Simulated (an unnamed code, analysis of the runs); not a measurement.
**A single-molecule junction: oligo(phenylene ethynylene) of 3 rings with thiolate ends, between Au (111) faces with pyramids**

Where do the molecule's levels lie against the Fermi level, and what passes?

Program: the unnamed code. Level of theory: DFT PBE, plane waves, PAW; relaxation of a junction, electrodes held but for their tips, in the first sound run; inputs show where later runs differ. Results are calculated unless marked as measured.

## Step 1: The structure

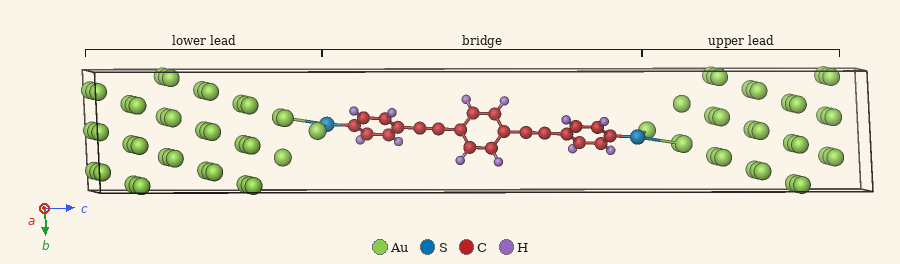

Start, viewed from the side, with the c axis across the page; gold green, sulfur blue, carbon red, hydrogen purple.

The cell holds 125 atoms: 89 Au, 2 S, 22 C and 12 H. Its edges and angles: a = 8.825 Å, b = 8.825 Å, c = 49.661 Å, α = 90.0°, β = 90.0°, γ = 60.0°. Electrodes: Au (111) 3x3 face with a four-atom pyramid; the apex atoms were set 21.176 Å apart; the free molecule is Sc1ccc(C#Cc2ccc(C#Cc3ccc(S)cc3)cc2)cc1. Regions: lower lead, 49 atoms (49 Au); bridge, 36 atoms (2 S, 22 C and 12 H); upper lead, 40 atoms (40 Au). The structure is stacked along c, and the current runs across the ab planes.

## Step 2: Relaxation of the scattering region

The bridge and the electrodes' tips relax, while 81 atoms stay at the lead's spacing, so that the ends still repeat as a lead.

Input file input.yaml:

```yaml
crystal:
  lattice:
    - [8.8246926292, 0.0, 0.0]
    - [4.4123463146, 7.6424079975, 0.0]
    - [0.0, 0.0, 49.6608442546]
  atoms:
    - { symbol: Au, position: [0.5, 0.5, 0.0] }
    - { symbol: Au, position: [0.5, 0.833333333, 0.0] }
    - { symbol: Au, position: [0.5, 0.166666667, 0.0] }
    - { symbol: Au, position: [0.833333333, 0.5, 0.0] }
    - { symbol: Au, position: [0.833333333, 0.833333333, 0.0] }
    - { symbol: Au, position: [0.833333333, 0.166666667, 0.0] }
    - { symbol: Au, position: [0.166666667, 0.5, 0.0] }
    - { symbol: Au, position: [0.166666667, 0.833333333, 0.0] }
    - { symbol: Au, position: [0.166666667, 0.166666667, 0.0] }
    - { symbol: Au, position: [0.611111111, 0.611111111, 0.048363598] }
    - { symbol: Au, position: [0.611111111, 0.944444444, 0.048363598] }
    - { symbol: Au, position: [0.611111111, 0.277777778, 0.048363598] }
    - { symbol: Au, position: [0.944444444, 0.611111111, 0.048363598] }
    - { symbol: Au, position: [0.944444444, 0.944444444, 0.048363598] }
    - { symbol: Au, position: [0.944444444, 0.277777778, 0.048363598] }
    - { symbol: Au, position: [0.277777778, 0.611111111, 0.048363598] }
    - { symbol: Au, position: [0.277777778, 0.944444444, 0.048363598] }
    - { symbol: Au, position: [0.277777778, 0.277777778, 0.048363598] }
    - { symbol: Au, position: [0.722222222, 0.722222222, 0.096727196] }
    - { symbol: Au, position: [0.722222222, 0.055555556, 0.096727196] }
    - { symbol: Au, position: [0.722222222, 0.388888889, 0.096727196] }
    - { symbol: Au, position: [0.055555556, 0.722222222, 0.096727196] }
    - { symbol: Au, position: [0.055555556, 0.055555556, 0.096727196] }
    - { symbol: Au, position: [0.055555556, 0.388888889, 0.096727196] }
    - { symbol: Au, position: [0.388888889, 0.722222222, 0.096727196] }
    - { symbol: Au, position: [0.388888889, 0.055555556, 0.096727196] }
    - { symbol: Au, position: [0.388888889, 0.388888889, 0.096727196] }
    - { symbol: Au, position: [0.833333333, 0.833333333, 0.145090795] }
    - { symbol: Au, position: [0.833333333, 0.166666667, 0.145090795] }
    - { symbol: Au, position: [0.833333333, 0.5, 0.145090795] }
[... 89 atom lines left out ...]
    - { symbol: Au, position: [0.055555556, 0.722222222, 0.951636402] }
    - { symbol: Au, position: [0.055555556, 0.055555556, 0.951636402] }
    - { symbol: Au, position: [0.055555556, 0.388888889, 0.951636402] }
    - { symbol: Au, position: [0.388888889, 0.722222222, 0.951636402] }
    - { symbol: Au, position: [0.388888889, 0.055555556, 0.951636402] }
    - { symbol: Au, position: [0.388888889, 0.388888889, 0.951636402] }
kpoints:
  mp_grid: { grid: [2, 2, 1] }
scf:
  occupations: { method: fermi_dirac, width: 0.1 }
hamiltonian:
  xc: pbe
relax:
  constraints:
    - { sites: [0, 1, 2, 3, 4, 5, 6, 7, 8, 9, 10, 11, 12, 13, 14, 15, 16, 17, 18, 19, 20, 21, 22, 23, 24, 25, 26, 27, 28, 29, 30, 31, 32, 33, 34, 35, 36, 37, 38, 39, 40, 41, 42, 43, 44, 89, 90, 91, 92, 93, 94, 95, 96, 97, 98, 99, 100, 101, 102, 103, 104, 105, 106, 107, 108, 109, 110, 111, 112, 113, 114, 115, 116, 117, 118, 119, 120, 121, 122, 123, 124] }
  f_tol: 0.05
  max_steps: 35
```

On the command line:

```bash
$ dft run input.yaml --threads 16 --pin off --max-ram 61440MiB --backend cuda --events-out ev --progress --plain --runs-dir out
```

Then come: transmission; landauer integrals; the molecule alone.

Q: Predict the conductance, PBE.

The junction conducts 0.0496 G₀ at 300 K; the nearest peak of T(E) above 0.3 on either side, where the window holds one (others may lie past its ends), lies 0.17 eV below the Fermi level. A plain interpolation of the computed T(E) gives 0.0513 G₀ for that run; the program's 0.0496 G₀ comes from its own average, which also places band edges between the computed energies. The thermopower is positive: weighted over the thermal window, the transmission is larger below the Fermi level than above it, as where filled levels of the molecule and its contacts carry the current.

* HOMO-LUMO gap of the free, neutral molecule: 3.02 eV
* conductance, PBE: 0.0496 G₀ (one error term of 137 %, so a rough value at best)
* thermopower, PBE: 159 μV/K (rough, as the conductance is)

A peak of T(E) lies close to the Fermi level, so the values hang on its place, which a semilocal functional gives only roughly, and a spin-polarised solution was not tried. The mesh of 6 × 6 points across the current is coarse: where the lead's channel count steps, T(E) can show bumps that belong to the mesh. Transport is coherent and elastic here: the atoms are frozen, so scattering by vibrations plays no part. The free region is short: held atoms still bear up to 0.7 eV/Å after a relaxation. Spin-orbit coupling is left out, which matters for the bands of heavy atoms. One term of the program's error estimate for a conductance, of a junction or of the perfect wire, reaches 137 % in this session. A cell with an odd number of electrons ran without spin; a level of the scatterer near the Fermi level could split if spin were allowed.

Measured cost of this study's runs, whether or not they are used above (unnamed code, PBE, cutoff 420 eV), all on 1 × NVIDIA GB200 with 16 threads of Arm Neoverse V2, shared host:

| run | formula | atoms | k-mesh | wall time |
| --- | --- | --- | --- | --- |
| relaxation of atoms | H7C11S | 38 | 1×1×1 | 9.2 s |
| relaxation of atoms | H12Au89C22S2 | 125 | 2×2×1 | 98 s |
| SCF, transmission and DOS | H12Au89C22S2 | 125 | 4×4×1 | 10 min |

[Logs are printed without paths, hosts, clocks, repeated set-up lines and the standing remarks that a program may print on its own settings, such as how far it seeks lower states.]

[Hosts, paths, dates, database ids (printed as entryN), source tags and the programs' standing remarks are cut or masked in the printed files.]
